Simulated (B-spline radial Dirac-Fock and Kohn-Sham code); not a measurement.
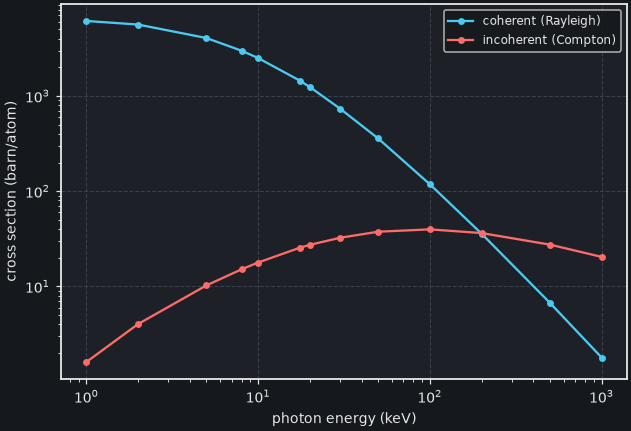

Coherent and incoherent photon scattering cross sections against photon energy, computed at the marked points and joined by straight lines. System: neutral Cf ([Rn] 5f10 7s2). Computed with a radial B-spline solver: Thomson × f² and Klein–Nishina × S on Dirac–Fock densities, without anomalous dispersion.

Question: Where does Compton scattering overtake Rayleigh scattering?

Answer: Between 100 keV and 200 keV.

Question: What are the two cross sections at 17.48 keV?

Answer: Coherent 1450 b, incoherent 25.5 b.
